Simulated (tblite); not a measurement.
Geometry relaxation, with input and output: HIBr (charge +1)

System: HIBr, charge +1.
Method: GFN2-xTB geometry optimisation, gas phase (tblite 0.8.0).

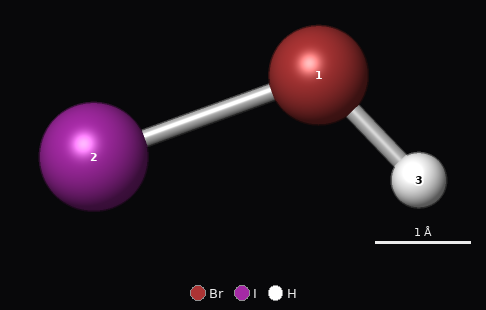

*The input geometry (ball-and-stick view, seen on its broad side; atoms are numbered from 1 in the order of the input).*

Bond lengths as drawn: Br–H 1.53 Å and Br–I 2.52 Å.

Input file
```
{"job": {"kind": "relax", "xc": "GFN2-xTB", "basis": "xTB"}, "charge": 1, "multiplicity": 1}
Br     1.264700    -0.018700    -0.002900
I     -1.253700     0.023700    -0.053700
H      1.860900    -1.418000    -0.176100
```

The first line tells a small driver script what to run in tblite; the rest is the geometry in Å.

Launched with:
```bash
OMP_NUM_THREADS=1 python <driver script> task.json out
```

Log
```
step      E/eV     max force
  0    -214.01687    0.997
  1    -214.03829    0.800
  2    -214.06157    0.621
  3    -214.06837    0.240
  4    -214.07089    0.227
  5    -214.09149    0.334
  6    -214.09365    0.260
  7    -214.09778    0.025
  8    -214.09781    0.002
```

Trajectory as extended XYZ (Å, eV, eV/Å), 9 frames, from step=0 to step=8
```
3
Properties=species:S:1:pos:R:3:forces:R:3 step=0 energy=-214.01687
Br    1.2647   -0.0187   -0.0029    0.2750  -0.7120  -0.0890
I    -1.2537    0.0237   -0.0537    0.2740  -0.1140  -0.0090
H     1.8609   -1.4180   -0.1761   -0.5490   0.8270   0.0980
3
Properties=species:S:1:pos:R:3:forces:R:3 step=1 energy=-214.03829
Br    1.2687   -0.0289   -0.0041    0.2180  -0.5130  -0.0630
I    -1.2498    0.0221   -0.0539    0.2630  -0.1220  -0.0100
H     1.8530   -1.4062   -0.1747   -0.4820   0.6340   0.0740
3
Properties=species:S:1:pos:R:3:forces:R:3 step=2 energy=-214.06157
Br    1.2836   -0.0639   -0.0085   -0.1340   0.6010   0.0770
I    -1.2319    0.0139   -0.0545    0.2080  -0.1420  -0.0140
H     1.8202   -1.3629   -0.1697   -0.0740  -0.4590  -0.0630
3
Properties=species:S:1:pos:R:3:forces:R:3 step=3 energy=-214.06837
Br    1.2788   -0.0501   -0.0068    0.0390   0.1320   0.0180
I    -1.2342    0.0145   -0.0545    0.2000  -0.1320  -0.0130
H     1.8273   -1.3773   -0.1714   -0.2390   0.0000  -0.0050
3
Properties=species:S:1:pos:R:3:forces:R:3 step=4 energy=-214.07089
Br    1.2797   -0.0485   -0.0065    0.0510   0.1430   0.0200
I    -1.2301    0.0120   -0.0548    0.1750  -0.1270  -0.0130
H     1.8223   -1.3764   -0.1714   -0.2260  -0.0150  -0.0070
3
Properties=species:S:1:pos:R:3:forces:R:3 step=5 energy=-214.09149
Br    1.2969   -0.0132   -0.0014    0.3240   0.0780   0.0180
I    -1.1650   -0.0312   -0.0591   -0.2610  -0.0430  -0.0120
H     1.7400   -1.3685   -0.1722   -0.0630  -0.0350  -0.0060
3
Properties=species:S:1:pos:R:3:forces:R:3 step=6 energy=-214.09365
Br    1.3014   -0.0116   -0.0011    0.2500   0.0680   0.0150
I    -1.1674   -0.0325   -0.0593   -0.1930  -0.0380  -0.0090
H     1.7378   -1.3688   -0.1723   -0.0570  -0.0300  -0.0050
3
Properties=species:S:1:pos:R:3:forces:R:3 step=7 energy=-214.09778
Br    1.3235    0.0019    0.0012    0.0190  -0.0160  -0.0020
I    -1.1656   -0.0457   -0.0610   -0.0140   0.0000   0.0000
H     1.7139   -1.3691   -0.1729   -0.0050   0.0170   0.0020
3
Properties=species:S:1:pos:R:3:forces:R:3 step=8 energy=-214.09781
Br    1.3244    0.0015    0.0011    0.0010  -0.0020   0.0000
I    -1.1663   -0.0457   -0.0610   -0.0010   0.0000   0.0000
H     1.7138   -1.3687   -0.1728   -0.0010   0.0020   0.0000
```

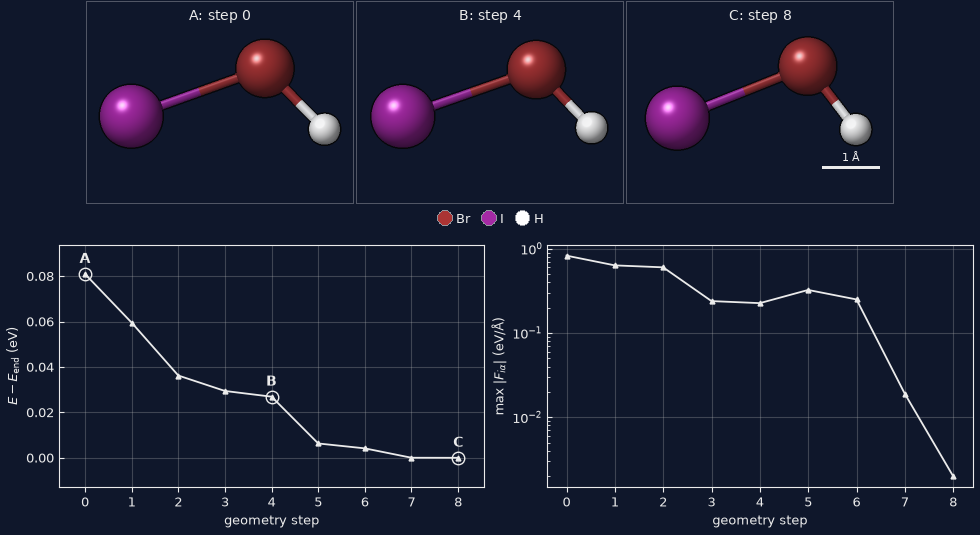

*Frames of the relaxation (ball-and-stick view, seen at a tilt) above the curves, on which the letters mark them (steps are counted from 0).*

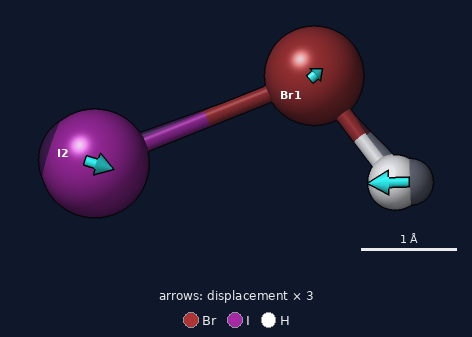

*Start (faint) and end (solid) with the displacements as teal arrows, magnified 3 times (ball-and-stick view, seen at a tilt). The two geometries are laid on each other by the best rigid fit.*

The energy falls by 0.081 eV in 8 geometry steps. Largest force component: 0.83 eV/Å at the start, 0.002 eV/Å at the end. The atom that moves furthest after the best rigid fit is H3 (0.15 Å). Largest moves by element: H 0.15 Å, I 0.11 Å, Br 0.06 Å. Among the contacts that change: Br1–H3 1.531 → 1.435 Å, Br1–I2 2.519 → 2.492 Å. Among the angles that change: I2–Br1–H3 113.7° → 104.5°. (Atoms are counted from 1 in the order of the input.)

Results in brief

```csv
quantity,value
outcome,converged
total energy,−214.0978 eV
hardware,"1 CPU thread, shared host"
peak memory,0.41 GiB
```

Run time: the GFN2-xTB geometry optimisation behind this (3 atoms in its input) took 0.09 s on one thread of Arm Neoverse N1. The machine was shared with other jobs.
